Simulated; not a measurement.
# Nickel, beta-Sn type under BLYP: structure, energy and stiffness, part 2 of 2

Aim: take nickel in the beta-Sn type structure, relax it, solve it on a dense k-mesh, then scale the cell to 7 volumes from 88 to 112 % of the relaxed one and try a fit of the equation of state. The start is ferromagnetic. The k-meshes are 15×15×10 for the relaxation; 22×22×21 for the dense run; 15×15×14 for the volumes.

DFT, BLYP, plane waves (420 eV) with PAW, scalar-relativistic. Earlier steps stand in the parts before.

## 3. Dense single point

input.yaml reads:

```yaml
crystal:
  lattice:
    - [-2.5617280938, 2.9346331469, 1.2143369667]
    - [2.9346331469, -2.5617280938, 1.2143369667]
    - [1.7268926931, 1.7268926931, -0.5313606791]
  atoms:
    - { symbol: Ni, position: [0.0099956305, 0.9900043695, 1.0], spin: 0.694 }
    - { symbol: Ni, position: [0.7400043695, 0.2599956305, 0.5], spin: 0.694 }
hamiltonian:
  xc: blyp
  pseudopotentials:
    kind: paw
    paw:
      Ni: "pseudopotentials/Ni.paw"
basis:
  ecutwfc: 420
  fft_grid_basis: typed
kpoints:
  mp_grid: { grid: [22, 22, 21], shift: [0, 0, 0] }
magnetization:
  spin_polarized: true
scf:
  occupations: { method: fermi_dirac, width: 0.05 }
```

Started as:

```console
$ dft run input.yaml --threads 2 --pin off --max-ram 5120MiB --backend cpu --events-out ev --progress --plain --runs-dir out
```

The log of the run, shortened:

```text
Warning: RAYON_NUM_THREADS=2 ignored (pool sized by the plan → 2); use --threads N
[...]
Pseudopotentials: kind: paw
Pseudopotential: Ni, paw, valence charge 18, recommended cutoff 420 eV (normal), <dir>
Functional definition: BLYP
[...]
Crystal: 2 atoms, lattice volume = 24.141 Å³
Basis set: ecut = 420 eV, 449 PW (Γ), exchange–correlation on 60×60×36 points (8 copies of the dense FFT grid, shifted against one another)
[...]
SCF converged after 11 iterations
Magnetization: 1.2953 μB (18.6477 up, 17.3523 down)
Absolute magnetization: 1.4570 μB (∫|ρ↑−ρ↓|, with the PAW one-centre terms)
Spin contamination: 0.0142 ħ² per cell (⟨S²⟩ above its minimum at these occupations)
Per-site moments (μB) at R_I (Å): [(0.6842151000174357, 1.0075472894097668), (0.6842151000174355, 1.0075472894097668)]
Free energy (F): -11696.268845 eV
[...]
E sigma→0 (E₀):  -11696.253959 eV
Entropy (-TS):   -0.029772 eV (-14.886 meV/atom)
Fermi energy:    16.349071 eV
[...]
```

It took 2.3 min on 2 threads of Intel Xeon Platinum 8488C (Sapphire Rapids), shared host; peak memory 2.2 GiB.

## 4. At 88 % of the relaxed volume

input.yaml reads:

```yaml
crystal:
  lattice:
    - [-2.4548629714, 2.8122119066, 1.1636796511]
    - [2.8122119066, -2.4548629714, 1.1636796511]
    - [1.6548535881, 1.6548535881, -0.5091944218]
  atoms:
    - { symbol: Ni, position: [0.0099956305, 0.9900043695, 1.0], spin: 0.684 }
    - { symbol: Ni, position: [0.7400043695, 0.2599956305, 0.5], spin: 0.684 }
hamiltonian:
  xc: blyp
  pseudopotentials:
    kind: paw
    paw:
      Ni: "pseudopotentials/Ni.paw"
basis:
  ecutwfc: 420
  fft_grid_basis: typed
kpoints:
  mp_grid: { grid: [15, 15, 14], shift: [0, 0, 0] }
magnetization:
  spin_polarized: true
scf:
  occupations: { method: fermi_dirac, width: 0.05 }
  lower_state_search: "off"
output:
  stress: true
```

Started as:

```console
$ dft run input.yaml --threads 2 --pin off --max-ram 5120MiB --backend cpu --events-out ev --progress --plain --runs-dir out
```

The log of the run, shortened:

```text
Warning: RAYON_NUM_THREADS=2 ignored (pool sized by the plan → 2); use --threads N
[...]
[... 3 set-up lines as earlier in the session ...]
[...]
Crystal: 2 atoms, lattice volume = 21.244 Å³
Basis set: ecut = 420 eV, 419 PW (Γ), exchange–correlation on 54×54×36 points (8 copies of the dense FFT grid, shifted against one another)
[...]
Spin contamination: 0.0103 ħ² per cell (⟨S²⟩ above its minimum at these occupations)
Per-site moments (μB) at R_I (Å): [(0.6367236637657624, 0.9655164178666231), (0.6367236637657621, 0.9655164178666231)]
Free energy (F): -11696.056039 eV
[...]
E sigma→0 (E₀):  -11696.042790 eV
Entropy (-TS):   -0.026498 eV (-13.249 meV/atom)
Fermi energy:    19.168017 eV
[...]
--- Stress (GPa, compression-positive) ---
       27.815222      -0.412515      -0.493281
       -0.412515      27.815222      -0.493281
       -0.493281      -0.493281      24.337879
  P = ⅓ Tr σ = 26.6561 GPa (266.561 kbar)
```

It took 29 s on 2 threads of Intel Xeon Platinum 8488C (Sapphire Rapids), shared host; peak memory 0.83 GiB.

## 5. At 92 % of the relaxed volume

input.yaml: that of step 4 with these lines changed.

```diff
@@ -2,5 +2,5 @@
   lattice:
-    - [-2.4548629714, 2.8122119066, 1.1636796511]
-    - [2.8122119066, -2.4548629714, 1.1636796511]
-    - [1.6548535881, 1.6548535881, -0.5091944218]
+    - [-2.4915081199, 2.8541914077, 1.1810505651]
+    - [2.8541914077, -2.4915081199, 1.1810505651]
+    - [1.6795565374, 1.6795565374, -0.5167954591]
   atoms:
```

Started as:

```console
$ dft run input.yaml --threads 2 --pin off --max-ram 5120MiB --backend cpu --events-out ev --progress --plain --runs-dir out
```

The log of the run, shortened:

```text
Warning: RAYON_NUM_THREADS=2 ignored (pool sized by the plan → 2); use --threads N
[...]
[... 3 set-up lines as earlier in the session ...]
[...]
Crystal: 2 atoms, lattice volume = 22.210 Å³
Basis set: ecut = 420 eV, 425 PW (Γ), exchange–correlation on 54×54×36 points (8 copies of the dense FFT grid, shifted against one another)
[...]
Spin contamination: 0.0116 ħ² per cell (⟨S²⟩ above its minimum at these occupations)
Per-site moments (μB) at R_I (Å): [(0.6536470212735129, 0.9799292355713121), (0.6536470212735128, 0.9799292355713121)]
Free energy (F): -11696.182004 eV
[...]
E sigma→0 (E₀):  -11696.168187 eV
Entropy (-TS):   -0.027633 eV (-13.817 meV/atom)
Fermi energy:    18.145334 eV
[...]
--- Stress (GPa, compression-positive) ---
       16.262371      -0.250448      -0.284855
       -0.250448      16.262371      -0.284855
       -0.284855      -0.284855      14.236443
  P = ⅓ Tr σ = 15.5871 GPa (155.871 kbar)
```

Wall time 39 s (2 threads of Intel Xeon Platinum 8488C (Sapphire Rapids), shared host); peak memory 0.86 GiB.

## 6. At 96 % of the relaxed volume

input.yaml: that of step 5 with these lines changed.

```diff
@@ -2,5 +2,5 @@
   lattice:
-    - [-2.4915081199, 2.8541914077, 1.1810505651]
-    - [2.8541914077, -2.4915081199, 1.1810505651]
-    - [1.6795565374, 1.6795565374, -0.5167954591]
+    - [-2.5271059024, 2.8949710802, 1.1979249958]
+    - [2.8949710802, -2.5271059024, 1.1979249958]
+    - [1.7035534443, 1.7035534443, -0.524179249]
   atoms:
```

Started as:

```console
$ dft run input.yaml --threads 2 --pin off --max-ram 5120MiB --backend cpu --events-out ev --progress --plain --runs-dir out
```

The log of the run, shortened:

```text
Warning: RAYON_NUM_THREADS=2 ignored (pool sized by the plan → 2); use --threads N
[...]
[... 3 set-up lines as earlier in the session ...]
[...]
Crystal: 2 atoms, lattice volume = 23.176 Å³
Basis set: ecut = 420 eV, 437 PW (Γ), exchange–correlation on 54×54×36 points (8 copies of the dense FFT grid, shifted against one another)
[...]
Spin contamination: 0.0129 ħ² per cell (⟨S²⟩ above its minimum at these occupations)
Per-site moments (μB) at R_I (Å): [(0.6684987575052999, 0.9939301162261088), (0.6684987575052993, 0.9939301162261088)]
Free energy (F): -11696.248591 eV
[...]
E sigma→0 (E₀):  -11696.234133 eV
Entropy (-TS):   -0.028916 eV (-14.458 meV/atom)
Fermi energy:    17.208595 eV
[...]
--- Stress (GPa, compression-positive) ---
        7.150371      -0.116106      -0.120852
       -0.116106       7.150371      -0.120852
       -0.120852      -0.120852       6.273531
  P = ⅓ Tr σ = 6.8581 GPa (68.581 kbar)
```

It took 28 s on 2 threads of Intel Xeon Platinum 8488C (Sapphire Rapids), shared host; peak memory 0.86 GiB.

## 7. At 100 % of the relaxed volume

input.yaml: that of step 6 with these lines changed.

```diff
@@ -2,5 +2,5 @@
   lattice:
-    - [-2.5271059024, 2.8949710802, 1.1979249958]
-    - [2.8949710802, -2.5271059024, 1.1979249958]
-    - [1.7035534443, 1.7035534443, -0.524179249]
+    - [-2.5617280938, 2.9346331469, 1.2143369667]
+    - [2.9346331469, -2.5617280938, 1.2143369667]
+    - [1.7268926931, 1.7268926931, -0.5313606791]
   atoms:
```

Started as:

```console
$ dft run input.yaml --threads 2 --pin off --max-ram 5120MiB --backend cpu --events-out ev --progress --plain --runs-dir out
```

The log of the run, shortened:

```text
Warning: RAYON_NUM_THREADS=2 ignored (pool sized by the plan → 2); use --threads N
[...]
[... 3 set-up lines as earlier in the session ...]
[...]
Crystal: 2 atoms, lattice volume = 24.141 Å³
Basis set: ecut = 420 eV, 449 PW (Γ), exchange–correlation on 60×60×36 points (8 copies of the dense FFT grid, shifted against one another)
[...]
Spin contamination: 0.0142 ħ² per cell (⟨S²⟩ above its minimum at these occupations)
Per-site moments (μB) at R_I (Å): [(0.6825209276503885, 1.0075472894097668), (0.6825209276503879, 1.0075472894097668)]
Free energy (F): -11696.268348 eV
[...]
E sigma→0 (E₀):  -11696.253184 eV
Entropy (-TS):   -0.030328 eV (-15.164 meV/atom)
Fermi energy:    16.347511 eV
[...]
--- Stress (GPa, compression-positive) ---
       -0.038619       0.000309       0.008102
        0.000309      -0.038619       0.008102
        0.008102       0.008102      -0.000227
  P = ⅓ Tr σ = -0.0258 GPa (-0.258 kbar)
```

Run time: 40 s. Hardware: 2 threads of Intel Xeon Platinum 8488C (Sapphire Rapids), shared host; peak memory 0.9 GiB.

## 8. At 104 % of the relaxed volume

input.yaml: that of step 7 with these lines changed.

```diff
@@ -2,5 +2,5 @@
   lattice:
-    - [-2.5617280938, 2.9346331469, 1.2143369667]
-    - [2.9346331469, -2.5617280938, 1.2143369667]
-    - [1.7268926931, 1.7268926931, -0.5313606791]
+    - [-2.5954389083, 2.9732511695, 1.2303169172]
+    - [2.9732511695, -2.5954389083, 1.2303169172]
+    - [1.7496175714, 1.7496175714, -0.5383530688]
   atoms:
```

Started as:

```console
$ dft run input.yaml --threads 2 --pin off --max-ram 5120MiB --backend cpu --events-out ev --progress --plain --runs-dir out
```

The log of the run, shortened:

```text
Warning: RAYON_NUM_THREADS=2 ignored (pool sized by the plan → 2); use --threads N
[...]
[... 3 set-up lines as earlier in the session ...]
[...]
Crystal: 2 atoms, lattice volume = 25.107 Å³
Basis set: ecut = 420 eV, 477 PW (Γ), exchange–correlation on 60×60×36 points (8 copies of the dense FFT grid, shifted against one another)
[...]
Spin contamination: 0.0154 ħ² per cell (⟨S²⟩ above its minimum at these occupations)
Per-site moments (μB) at R_I (Å): [(0.6963640293483012, 1.0208060110564465), (0.6963640293483011, 1.0208060110564465)]
Free energy (F): -11696.251186 eV
[...]
E sigma→0 (E₀):  -11696.235291 eV
Entropy (-TS):   -0.031789 eV (-15.894 meV/atom)
Fermi energy:    15.553483 eV
[...]
--- Stress (GPa, compression-positive) ---
       -5.705468       0.102790       0.109195
        0.102790      -5.705468       0.109195
        0.109195       0.109195      -4.938795
  P = ⅓ Tr σ = -5.4499 GPa (-54.499 kbar)
```

Run time: 31 s. Hardware: 2 threads of Intel Xeon Platinum 8488C (Sapphire Rapids), shared host; peak memory 0.91 GiB.

## 9. At 108 % of the relaxed volume

input.yaml: that of step 8 with these lines changed.

```diff
@@ -2,5 +2,5 @@
   lattice:
-    - [-2.5954389083, 2.9732511695, 1.2303169172]
-    - [2.9732511695, -2.5954389083, 1.2303169172]
-    - [1.7496175714, 1.7496175714, -0.5383530688]
+    - [-2.6282960534, 3.0108912561, 1.2458922025]
+    - [3.0108912561, -2.6282960534, 1.2458922025]
+    - [1.7717669806, 1.7717669806, -0.5451683881]
   atoms:
@@ -26 +26,5 @@
   stress: true
+  write_density: true
+  write_potential: true
+  elf: true
+  volumetric_format: npy
```

Started as:

```console
$ dft run input.yaml --threads 2 --pin off --max-ram 5120MiB --backend cpu --events-out ev --progress --plain --runs-dir out
```

The log of the run, shortened:

```text
Warning: RAYON_NUM_THREADS=2 ignored (pool sized by the plan → 2); use --threads N
[...]
[... 3 set-up lines as earlier in the session ...]
[...]
Crystal: 2 atoms, lattice volume = 26.072 Å³
Basis set: ecut = 420 eV, 501 PW (Γ), exchange–correlation on 60×60×36 points (8 copies of the dense FFT grid, shifted against one another)
[...]
Free energy (F): -11696.204958 eV
[...]
E sigma→0 (E₀):  -11696.188341 eV
Entropy (-TS):   -0.033236 eV (-16.618 meV/atom)
Fermi energy:    14.819052 eV
[...]
--- Stress (GPa, compression-positive) ---
      -10.162371       0.192524       0.187861
        0.192524     -10.162371       0.187861
        0.187861       0.187861      -8.818815
  P = ⅓ Tr σ = -9.7145 GPa (-97.145 kbar)
--- Band table (eV; the first three rows and the last of 1696) ---
[... band rows left out ...]
[...]
```

Run time: 36 s. Hardware: 2 threads of Intel Xeon Platinum 8488C (Sapphire Rapids), shared host; peak memory 0.93 GiB.

Axes a, b and c in the maps are those of this run's conventional cell (a, b, c = 2.550, 7.975, 2.564 Å).

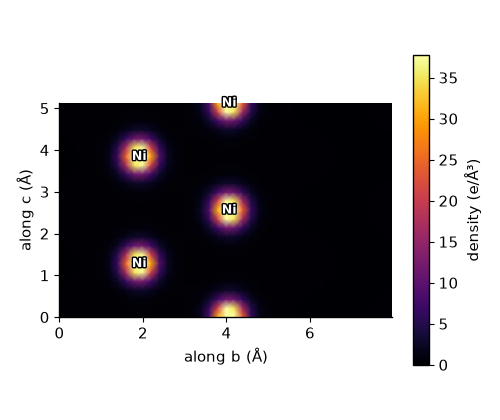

Density in a lattice plane of the grid's cell (edges 7.98 and 2.56 Å, at 0.500 of the third edge), which holds Ni. Only atoms in the plane are labelled; the density scale stops at 37.74 e/Å³. It is the smooth density of the valence electrons, not physical close to the nuclei.

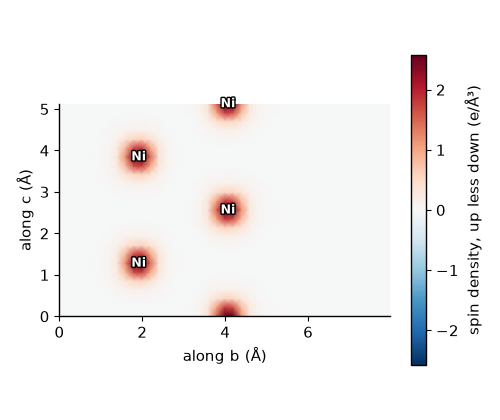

Spin density in a lattice plane of the grid's cell (edges 7.98 and 2.56 Å, at 0.500 of the third edge), which holds Ni.

## 10. At 112 % of the relaxed volume

input.yaml: that of step 9 with these lines changed.

```diff
@@ -2,5 +2,5 @@
   lattice:
-    - [-2.6282960534, 3.0108912561, 1.2458922025]
-    - [3.0108912561, -2.6282960534, 1.2458922025]
-    - [1.7717669806, 1.7717669806, -0.5451683881]
+    - [-2.6603516035, 3.0476130612, 1.2610875075]
+    - [3.0476130612, -2.6603516035, 1.2610875075]
+    - [1.7933760247, 1.7933760247, -0.5518174384]
   atoms:
@@ -26,5 +26 @@
   stress: true
-  write_density: true
-  write_potential: true
-  elf: true
-  volumetric_format: npy
```

Started as:

```console
$ dft run input.yaml --threads 2 --pin off --max-ram 5120MiB --backend cpu --events-out ev --progress --plain --runs-dir out
```

The log of the run, shortened:

```text
Warning: RAYON_NUM_THREADS=2 ignored (pool sized by the plan → 2); use --threads N
[...]
[... 3 set-up lines as earlier in the session ...]
[...]
Crystal: 2 atoms, lattice volume = 27.038 Å³
Basis set: ecut = 420 eV, 529 PW (Γ), exchange–correlation on 60×60×36 points (8 copies of the dense FFT grid, shifted against one another)
[...]
Spin contamination: 0.0178 ħ² per cell (⟨S²⟩ above its minimum at these occupations)
Per-site moments (μB) at R_I (Å): [(0.7227677543167547, 1.0463366715069211), (0.7227677543167543, 1.0463366715069211)]
Free energy (F): -11696.135918 eV
[...]
E sigma→0 (E₀):  -11696.118593 eV
Entropy (-TS):   -0.034650 eV (-17.325 meV/atom)
Fermi energy:    14.137793 eV
[...]
--- Stress (GPa, compression-positive) ---
      -13.654884       0.268458       0.248902
        0.268458     -13.654884       0.248902
        0.248902       0.248902     -11.857553
  P = ⅓ Tr σ = -13.0558 GPa (-130.558 kbar)
```

Run time: 29 s. Hardware: 2 threads of Intel Xeon Platinum 8488C (Sapphire Rapids), shared host; peak memory 0.95 GiB.

## 11. Energy and pressure against volume

All volumes keep the relaxed shape and fractional coordinates.

| V (Å³/atom) | E − E₀ (meV/atom) | P from the stress (GPa) | P from the fit (GPa) | largest moment (μB) |
| --- | --- | --- | --- | --- |
| 10.622 | 105.2 | 26.66 | 26.61 | 0.64 |
| 11.105 | 42.5 | 15.59 | 15.48 | 0.65 |
| 11.588 | 9.5 | 6.86 | 6.74 | 0.67 |
| 12.071 | 0.0 | -0.03 | -0.14 | 0.68 |
| 12.553 | 8.9 | -5.45 | -5.57 | 0.70 |
| 13.036 | 32.4 | -9.71 | -9.84 | 0.71 |
| 13.519 | 67.3 | -13.06 | -13.19 | 0.72 |

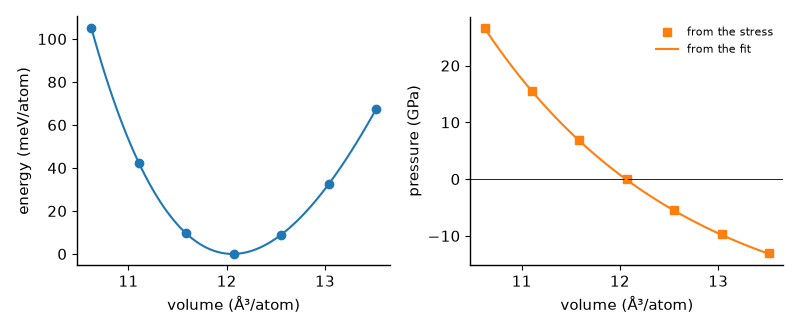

Energy and pressure against volume; the lines are the Birch-Murnaghan fit.

Fit (Birch-Murnaghan, third order): V₀ = 12.059 Å³/atom, B₀ = 153 GPa, B₀′ = 4.9, largest residual 0.02 meV/atom.

The fit is made to E(σ → 0), while the stress belongs to the free energy F; that is one source of the offset between the two pressures.

## 12. Outcome

This closing draws on all 2 parts.

| quantity | value |
| --- | --- |
| space group (spins left aside) | Cmcm (No. 63) |
| conventional cell | a = 2.485 Å, b = 7.773 Å, c = 2.499 Å |
| volume | 12.071 Å³/atom |
| shortest distance | 2.443 Å |
| gap on the mesh | none (levels filled in part) |
| magnetic state | ferromagnetic, up to 0.68 μB per atom |
| relative to fcc, ferromagnetic | +151 meV/atom |
| V₀, B₀, B₀′ | 12.059 Å³/atom, 153 GPa, 4.9 |

What this shows: The relaxation enlarged the cell by 5.1 % in volume. The cell has left its prototype: it ends as Cmcm. What follows belongs to that structure, not to the type named at the start. The mesh has less symmetry than the lattice, which may have let the distortion in. It lies 151 meV/atom above the element's reference form at the same level (fcc, ferromagnetic, from a run of its own). The final state is ferromagnetic (largest moment 0.68 μB). No gap shows: it is a metal or semimetal at this level. The fitted modulus is 153 GPa; letting shape and positions relax at each volume could only lower it.
